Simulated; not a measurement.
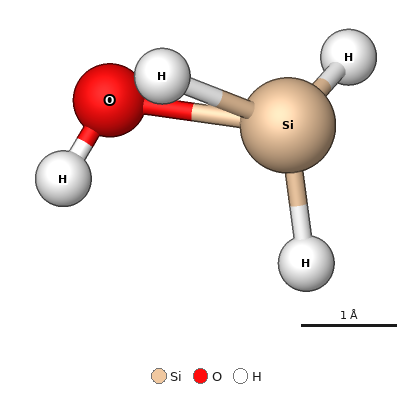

Fig. 1: The structure as given in the input (ball-and-stick view, seen at a tilt).

# SiH₄O: molecular dynamics (part 1 of 3)

The run: molecular dynamics of SiH₄O. Method and program: RKS r2SCANh/def2-SVP.

It belongs to a series of runs on one base structure; here: dynamics from the highest image of the converged band.

### What the program printed
```
Engine: dft, aarch64-unknown-linux-gnu
Functional definition: r2SCANh
  parameter a = 0.1
  parameter k0 = 0.174
  parameter k1 = 0.065
  parameter a1 = 4.9479
  exchange = (1 - a)*r2scan_x(k0 = k0, k1 = k1, a1 = a1) + a*exact_x
  correlation = r2scan_c
535 factors; integrals over basis functions are off by at most 2.9e-4 eV
mean field evaluation 1: about -9977.5080 eV, gradient 4.4e1 eV
mean field evaluation 2: about -9958.3931 eV, gradient 1.0e2 eV
mean field evaluation 4: about -9980.9846 eV, gradient 4.5e0 eV
mean field evaluation 8: about -9981.0578 eV, gradient 3.2e-2 eV
mean field -9981.05779325 eV, -366.7971084980 hartree, gradient 2.8e-5 eV, S^2 0.000000; 0 other end points of the search recorded, 0 dependent functions left out
the calculation of the forces begins
reference -9981.05780037 eV, -366.7971087595 hartree; 13, 13 occupied and 39, 39 virtual orbitals, 535 factors
md step     0: t =     0.00 fs  T =   300.0 K  F+E_penalty+E_count = -9981.05779325 eV  E_kin = 0.155112 eV  conserved = -9980.90268125 eV  (22 SCF iters)
these checks for a lower state are left out or cut short: starts, cluster_reference, orbital_swaps, neighbouring_geometries, increment
535 factors; integrals over basis functions are off by at most 2.9e-4 eV
mean field evaluation 16: about -9981.0573 eV, gradient 2.1e-3 eV
mean field -9981.05504375 eV, -366.7970074558 hartree, gradient 3.4e-5 eV, S^2 0.000000; 0 other end points of the search recorded, 0 dependent functions left out
the calculation of the forces begins
reference -9981.05505086 eV, -366.7970077168 hartree; 13, 13 occupied and 39, 39 virtual orbitals, 535 factors
md step     1: t =     0.50 fs  T =   294.8 K  F+E_penalty+E_count = -9981.05504375 eV  E_kin = 0.152429 eV  conserved = -9980.90261490 eV  (22 SCF iters)
[... from here on the SCF iterations and repeated set-up lines of each step are left out, up to the last step ...]
md step     2: t =     1.00 fs  T =   281.3 K  F+E_penalty+E_count = -9981.04789995 eV  E_kin = 0.145464 eV  conserved = -9980.90243641 eV  (23 SCF iters)
md step     3: t =     1.50 fs  T =   264.7 K  F+E_penalty+E_count = -9981.03910674 eV  E_kin = 0.136873 eV  conserved = -9980.90223376 eV  (23 SCF iters)
md step     4: t =     2.00 fs  T =   250.7 K  F+E_penalty+E_count = -9981.03175044 eV  E_kin = 0.129630 eV  conserved = -9980.90212045 eV  (23 SCF iters)
md step     5: t =     2.50 fs  T =   242.5 K  F+E_penalty+E_count = -9981.02756277 eV  E_kin = 0.125407 eV  conserved = -9980.90215536 eV  (23 SCF iters)
md step     6: t =     3.00 fs  T =   239.3 K  F+E_penalty+E_count = -9981.02603979 eV  E_kin = 0.123740 eV  conserved = -9980.90229965 eV  (22 SCF iters)
md step     7: t =     3.50 fs  T =   237.0 K  F+E_penalty+E_count = -9981.02501083 eV  E_kin = 0.122560 eV  conserved = -9980.90245062 eV  (23 SCF iters)
md step     8: t =     4.00 fs  T =   231.4 K  F+E_penalty+E_count = -9981.02216945 eV  E_kin = 0.119651 eV  conserved = -9980.90251878 eV  (23 SCF iters)
md step     9: t =     4.50 fs  T =   220.4 K  F+E_penalty+E_count = -9981.01644305 eV  E_kin = 0.113965 eV  conserved = -9980.90247783 eV  (22 SCF iters)
md step    10: t =     5.00 fs  T =   205.2 K  F+E_penalty+E_count = -9981.00843430 eV  E_kin = 0.106073 eV  conserved = -9980.90236103 eV  (23 SCF iters)
md step    11: t =     5.50 fs  T =   189.0 K  F+E_penalty+E_count = -9980.99994441 eV  E_kin = 0.097717 eV  conserved = -9980.90222783 eV  (23 SCF iters)
md step    12: t =     6.00 fs  T =   175.9 K  F+E_penalty+E_count = -9980.99305871 eV  E_kin = 0.090926 eV  conserved = -9980.90213265 eV  (23 SCF iters)
md step    13: t =     6.50 fs  T =   168.6 K  F+E_penalty+E_count = -9980.98928157 eV  E_kin = 0.087173 eV  conserved = -9980.90210833 eV  (23 SCF iters)
md step    14: t =     7.00 fs  T =   168.0 K  F+E_penalty+E_count = -9980.98900258 eV  E_kin = 0.086842 eV  conserved = -9980.90216096 eV  (23 SCF iters)
md step    15: t =     7.50 fs  T =   172.4 K  F+E_penalty+E_count = -9980.99139811 eV  E_kin = 0.089128 eV  conserved = -9980.90226979 eV  (23 SCF iters)
md step    16: t =     8.00 fs  T =   178.7 K  F+E_penalty+E_count = -9980.99477971 eV  E_kin = 0.092392 eV  conserved = -9980.90238733 eV  (23 SCF iters)
md step    17: t =     8.50 fs  T =   183.5 K  F+E_penalty+E_count = -9980.99735010 eV  E_kin = 0.094898 eV  conserved = -9980.90245239 eV  (23 SCF iters)
md step    18: t =     9.00 fs  T =   185.2 K  F+E_penalty+E_count = -9980.99818318 eV  E_kin = 0.095773 eV  conserved = -9980.90240971 eV  (22 SCF iters)
md step    19: t =     9.50 fs  T =   185.3 K  F+E_penalty+E_count = -9980.99806128 eV  E_kin = 0.095814 eV  conserved = -9980.90224708 eV  (24 SCF iters)
md step    20: t =    10.00 fs  T =   188.8 K  F+E_penalty+E_count = -9980.99961954 eV  E_kin = 0.097597 eV  conserved = -9980.90202297 eV  (22 SCF iters)
md step    21: t =    10.50 fs  T =   202.2 K  F+E_penalty+E_count = -9981.00641866 eV  E_kin = 0.104567 eV  conserved = -9980.90185144 eV  (23 SCF iters)
md step    22: t =    11.00 fs  T =   230.9 K  F+E_penalty+E_count = -9981.02121458 eV  E_kin = 0.119380 eV  conserved = -9980.90183481 eV  (22 SCF iters)
md step    23: t =    11.50 fs  T =   275.5 K  F+E_penalty+E_count = -9981.04443762 eV  E_kin = 0.142446 eV  conserved = -9980.90199149 eV  (23 SCF iters)
md step    24: t =    12.00 fs  T =   332.1 K  F+E_penalty+E_count = -9981.07393100 eV  E_kin = 0.171685 eV  conserved = -9980.90224614 eV  (23 SCF iters)
md step    25: t =    12.50 fs  T =   393.8 K  F+E_penalty+E_count = -9981.10609379 eV  E_kin = 0.203606 eV  conserved = -9980.90248742 eV  (22 SCF iters)
md step    26: t =    13.00 fs  T =   454.4 K  F+E_penalty+E_count = -9981.13759128 eV  E_kin = 0.234960 eV  conserved = -9980.90263086 eV  (23 SCF iters)
md step    27: t =    13.50 fs  T =   510.7 K  F+E_penalty+E_count = -9981.16668057 eV  E_kin = 0.264043 eV  conserved = -9980.90263755 eV  (23 SCF iters)
md step    28: t =    14.00 fs  T =   563.4 K  F+E_penalty+E_count = -9981.19380241 eV  E_kin = 0.291299 eV  conserved = -9980.90250345 eV  (22 SCF iters)
md step    29: t =    14.50 fs  T =   617.5 K  F+E_penalty+E_count = -9981.22154014 eV  E_kin = 0.319277 eV  conserved = -9980.90226306 eV  (22 SCF iters)
md step    30: t =    15.00 fs  T =   680.6 K  F+E_penalty+E_count = -9981.25391668 eV  E_kin = 0.351901 eV  conserved = -9980.90201589 eV  (22 SCF iters)
md step    31: t =    15.50 fs  T =   759.8 K  F+E_penalty+E_count = -9981.29475331 eV  E_kin = 0.392829 eV  conserved = -9980.90192400 eV  (22 SCF iters)
md step    32: t =    16.00 fs  T =   857.1 K  F+E_penalty+E_count = -9981.34526824 eV  E_kin = 0.443143 eV  conserved = -9980.90212495 eV  (22 SCF iters)
md step    33: t =    16.50 fs  T =   966.4 K  F+E_penalty+E_count = -9981.40224402 eV  E_kin = 0.499646 eV  conserved = -9980.90259805 eV  (22 SCF iters)
md step    34: t =    17.00 fs  T =  1074.2 K  F+E_penalty+E_count = -9981.45854745 eV  E_kin = 0.555412 eV  conserved = -9980.90313541 eV  (23 SCF iters)
md step    35: t =    17.50 fs  T =  1165.9 K  F+E_penalty+E_count = -9981.50631148 eV  E_kin = 0.602842 eV  conserved = -9980.90346983 eV  (23 SCF iters)
md step    36: t =    18.00 fs  T =  1232.9 K  F+E_penalty+E_count = -9981.54091309 eV  E_kin = 0.637464 eV  conserved = -9980.90344868 eV  (23 SCF iters)
md step    37: t =    18.50 fs  T =  1276.7 K  F+E_penalty+E_count = -9981.56322830 eV  E_kin = 0.660114 eV  conserved = -9980.90311431 eV  (22 SCF iters)
md step    38: t =    19.00 fs  T =  1308.0 K  F+E_penalty+E_count = -9981.57895176 eV  E_kin = 0.676291 eV  conserved = -9980.90266081 eV  (23 SCF iters)
md step    39: t =    19.50 fs  T =  1340.9 K  F+E_penalty+E_count = -9981.59561075 eV  E_kin = 0.693295 eV  conserved = -9980.90231536 eV  (23 SCF iters)
md step    40: t =    20.00 fs  T =  1386.4 K  F+E_penalty+E_count = -9981.61904943 eV  E_kin = 0.716829 eV  conserved = -9980.90222025 eV  (23 SCF iters)
md step    41: t =    20.50 fs  T =  1448.2 K  F+E_penalty+E_count = -9981.65117382 eV  E_kin = 0.748792 eV  conserved = -9980.90238206 eV  (23 SCF iters)
md step    42: t =    21.00 fs  T =  1522.2 K  F+E_penalty+E_count = -9981.68974503 eV  E_kin = 0.787037 eV  conserved = -9980.90270805 eV  (23 SCF iters)
md step    43: t =    21.50 fs  T =  1598.8 K  F+E_penalty+E_count = -9981.72972936 eV  E_kin = 0.826650 eV  conserved = -9980.90307915 eV  (21 SCF iters)
md step    44: t =    22.00 fs  T =  1666.7 K  F+E_penalty+E_count = -9981.76515070 eV  E_kin = 0.861762 eV  conserved = -9980.90338895 eV  (22 SCF iters)
md step    45: t =    22.50 fs  T =  1716.1 K  F+E_penalty+E_count = -9981.79080864 eV  E_kin = 0.887267 eV  conserved = -9980.90354182 eV  (21 SCF iters)
md step    46: t =    23.00 fs  T =  1741.4 K  F+E_penalty+E_count = -9981.80383138 eV  E_kin = 0.900381 eV  conserved = -9980.90345029 eV  (21 SCF iters)
md step    47: t =    23.50 fs  T =  1744.4 K  F+E_penalty+E_count = -9981.80500291 eV  E_kin = 0.901913 eV  conserved = -9980.90308987 eV  (21 SCF iters)
md step    48: t =    24.00 fs  T =  1733.9 K  F+E_penalty+E_count = -9981.79906129 eV  E_kin = 0.896473 eV  conserved = -9980.90258794 eV  (22 SCF iters)
md step    49: t =    24.50 fs  T =  1722.4 K  F+E_penalty+E_count = -9981.79277497 eV  E_kin = 0.890547 eV  conserved = -9980.90222772 eV  (23 SCF iters)
md step    50: t =    25.00 fs  T =  1718.7 K  F+E_penalty+E_count = -9981.79089749 eV  E_kin = 0.888633 eV  conserved = -9980.90226477 eV  (22 SCF iters)
md step    51: t =    25.50 fs  T =  1721.2 K  F+E_penalty+E_count = -9981.79263848 eV  E_kin = 0.889954 eV  conserved = -9980.90268478 eV  (23 SCF iters)
md step    52: t =    26.00 fs  T =  1719.0 K  F+E_penalty+E_count = -9981.79196696 eV  E_kin = 0.888787 eV  conserved = -9980.90317985 eV  (23 SCF iters)
md step    53: t =    26.50 fs  T =  1699.3 K  F+E_penalty+E_count = -9981.78202034 eV  E_kin = 0.878624 eV  conserved = -9980.90339674 eV  (23 SCF iters)
md step    54: t =    27.00 fs  T =  1657.5 K  F+E_penalty+E_count = -9981.76016766 eV  E_kin = 0.856970 eV  conserved = -9980.90319723 eV  (22 SCF iters)
md step    55: t =    27.50 fs  T =  1600.0 K  F+E_penalty+E_count = -9981.72999466 eV  E_kin = 0.827278 eV  conserved = -9980.90271675 eV  (22 SCF iters)
md step    56: t =    28.00 fs  T =  1541.5 K  F+E_penalty+E_count = -9981.69926594 eV  E_kin = 0.797030 eV  conserved = -9980.90223628 eV  (23 SCF iters)
md step    57: t =    28.50 fs  T =  1496.4 K  F+E_penalty+E_count = -9981.67569646 eV  E_kin = 0.773704 eV  conserved = -9980.90199283 eV  (22 SCF iters)
md step    58: t =    29.00 fs  T =  1472.4 K  F+E_penalty+E_count = -9981.66333710 eV  E_kin = 0.761281 eV  conserved = -9980.90205603 eV  (22 SCF iters)
md step    59: t =    29.50 fs  T =  1468.1 K  F+E_penalty+E_count = -9981.66141767 eV  E_kin = 0.759076 eV  conserved = -9980.90234189 eV  (22 SCF iters)
md step    60: t =    30.00 fs  T =  1475.4 K  F+E_penalty+E_count = -9981.66552878 eV  E_kin = 0.762818 eV  conserved = -9980.90271118 eV  (22 SCF iters)
md step    61: t =    30.50 fs  T =  1482.9 K  F+E_penalty+E_count = -9981.66975318 eV  E_kin = 0.766708 eV  conserved = -9980.90304482 eV  (22 SCF iters)
md step    62: t =    31.00 fs  T =  1480.3 K  F+E_penalty+E_count = -9981.66861810 eV  E_kin = 0.765372 eV  conserved = -9980.90324575 eV  (22 SCF iters)
md step    63: t =    31.50 fs  T =  1461.2 K  F+E_penalty+E_count = -9981.65872741 eV  E_kin = 0.755508 eV  conserved = -9980.90321949 eV  (21 SCF iters)
md step    64: t =    32.00 fs  T =  1426.1 K  F+E_penalty+E_count = -9981.64024066 eV  E_kin = 0.737329 eV  conserved = -9980.90291162 eV  (22 SCF iters)
md step    65: t =    32.50 fs  T =  1383.2 K  F+E_penalty+E_count = -9981.61758064 eV  E_kin = 0.715168 eV  conserved = -9980.90241274 eV  (22 SCF iters)
md step    66: t =    33.00 fs  T =  1346.0 K  F+E_penalty+E_count = -9981.59791711 eV  E_kin = 0.695911 eV  conserved = -9980.90200602 eV  (22 SCF iters)
md step    67: t =    33.50 fs  T =  1324.7 K  F+E_penalty+E_count = -9981.58693025 eV  E_kin = 0.684926 eV  conserved = -9980.90200437 eV  (23 SCF iters)
md step    68: t =    34.00 fs  T =  1318.8 K  F+E_penalty+E_count = -9981.58434138 eV  E_kin = 0.681890 eV  conserved = -9980.90245164 eV  (22 SCF iters)
md step    69: t =    34.50 fs  T =  1315.9 K  F+E_penalty+E_count = -9981.58339388 eV  E_kin = 0.680365 eV  conserved = -9980.90302894 eV  (22 SCF iters)
md step    70: t =    35.00 fs  T =  1300.1 K  F+E_penalty+E_count = -9981.57550640 eV  E_kin = 0.672188 eV  conserved = -9980.90331796 eV  (22 SCF iters)
md step    71: t =    35.50 fs  T =  1263.5 K  F+E_penalty+E_count = -9981.55639171 eV  E_kin = 0.653255 eV  conserved = -9980.90313680 eV  (23 SCF iters)
md step    72: t =    36.00 fs  T =  1211.1 K  F+E_penalty+E_count = -9981.52880153 eV  E_kin = 0.626163 eV  conserved = -9980.90263872 eV  (22 SCF iters)
md step    73: t =    36.50 fs  T =  1157.0 K  F+E_penalty+E_count = -9981.50034866 eV  E_kin = 0.598198 eV  conserved = -9980.90215035 eV  (23 SCF iters)
md step    74: t =    37.00 fs  T =  1115.5 K  F+E_penalty+E_count = -9981.47866730 eV  E_kin = 0.576738 eV  conserved = -9980.90192885 eV  (23 SCF iters)
md step    75: t =    37.50 fs  T =  1093.7 K  F+E_penalty+E_count = -9981.46749183 eV  E_kin = 0.565470 eV  conserved = -9980.90202187 eV  (23 SCF iters)
md step    76: t =    38.00 fs  T =  1089.8 K  F+E_penalty+E_count = -9981.46577355 eV  E_kin = 0.563464 eV  conserved = -9980.90230974 eV  (22 SCF iters)
md step    77: t =    38.50 fs  T =  1096.0 K  F+E_penalty+E_count = -9981.46933864 eV  E_kin = 0.566701 eV  conserved = -9980.90263775 eV  (22 SCF iters)
md step    78: t =    39.00 fs  T =  1103.0 K  F+E_penalty+E_count = -9981.47320884 eV  E_kin = 0.570308 eV  conserved = -9980.90290130 eV  (23 SCF iters)
md step    79: t =    39.50 fs  T =  1103.0 K  F+E_penalty+E_count = -9981.47331473 eV  E_kin = 0.570281 eV  conserved = -9980.90303420 eV  (22 SCF iters)
md step    80: t =    40.00 fs  T =  1092.1 K  F+E_penalty+E_count = -9981.46763547 eV  E_kin = 0.564661 eV  conserved = -9980.90297413 eV  (22 SCF iters)
md step    81: t =    40.50 fs  T =  1072.4 K  F+E_penalty+E_count = -9981.45715638 eV  E_kin = 0.554468 eV  conserved = -9980.90268837 eV  (22 SCF iters)
md step    82: t =    41.00 fs  T =  1052.1 K  F+E_penalty+E_count = -9981.44622867 eV  E_kin = 0.543967 eV  conserved = -9980.90226216 eV  (22 SCF iters)
md step    83: t =    41.50 fs  T =  1042.8 K  F+E_penalty+E_count = -9981.44111416 eV  E_kin = 0.539172 eV  conserved = -9980.90194187 eV  (22 SCF iters)
md step    84: t =    42.00 fs  T =  1052.7 K  F+E_penalty+E_count = -9981.44628791 eV  E_kin = 0.544291 eV  conserved = -9980.90199701 eV  (22 SCF iters)
md step    85: t =    42.50 fs  T =  1079.5 K  F+E_penalty+E_count = -9981.46061170 eV  E_kin = 0.558149 eV  conserved = -9980.90246257 eV  (21 SCF iters)
md step    86: t =    43.00 fs  T =  1110.0 K  F+E_penalty+E_count = -9981.47697220 eV  E_kin = 0.573919 eV  conserved = -9980.90305311 eV  (21 SCF iters)
md step    87: t =    43.50 fs  T =  1127.8 K  F+E_penalty+E_count = -9981.48652173 eV  E_kin = 0.583142 eV  conserved = -9980.90337968 eV  (21 SCF iters)
md step    88: t =    44.00 fs  T =  1124.0 K  F+E_penalty+E_count = -9981.48440505 eV  E_kin = 0.581152 eV  conserved = -9980.90325351 eV  (22 SCF iters)
md step    89: t =    44.50 fs  T =  1102.0 K  F+E_penalty+E_count = -9981.47259442 eV  E_kin = 0.569797 eV  conserved = -9980.90279734 eV  (21 SCF iters)
md step    90: t =    45.00 fs  T =  1075.0 K  F+E_penalty+E_count = -9981.45813910 eV  E_kin = 0.555824 eV  conserved = -9980.90231540 eV  (22 SCF iters)
md step    91: t =    45.50 fs  T =  1057.1 K  F+E_penalty+E_count = -9981.44864588 eV  E_kin = 0.546578 eV  conserved = -9980.90206776 eV  (22 SCF iters)
md step    92: t =    46.00 fs  T =  1056.4 K  F+E_penalty+E_count = -9981.44832937 eV  E_kin = 0.546211 eV  conserved = -9980.90211790 eV  (23 SCF iters)
md step    93: t =    46.50 fs  T =  1072.5 K  F+E_penalty+E_count = -9981.45688295 eV  E_kin = 0.554525 eV  conserved = -9980.90235810 eV  (22 SCF iters)
md step    94: t =    47.00 fs  T =  1099.1 K  F+E_penalty+E_count = -9981.47091189 eV  E_kin = 0.568271 eV  conserved = -9980.90264088 eV  (22 SCF iters)
md step    95: t =    47.50 fs  T =  1128.0 K  F+E_penalty+E_count = -9981.48610076 eV  E_kin = 0.583229 eV  conserved = -9980.90287187 eV  (22 SCF iters)
md step    96: t =    48.00 fs  T =  1152.2 K  F+E_penalty+E_count = -9981.49872032 eV  E_kin = 0.595710 eV  conserved = -9980.90300990 eV  (22 SCF iters)
md step    97: t =    48.50 fs  T =  1167.0 K  F+E_penalty+E_count = -9981.50638434 eV  E_kin = 0.603362 eV  conserved = -9980.90302199 eV  (22 SCF iters)
```

The r2SCANh/def2-SVP dynamics run behind this (6 atoms in its input) took 4.1 min of wall time on one thread of Arm Neoverse V2, with a peak memory of 0.1 GiB. The command was `dft run input.yaml --threads 1 --pin off --max-ram 2048MiB --backend cpu --events-out ev --progress --plain --runs-dir out`. The host was shared, and the program was a development build.
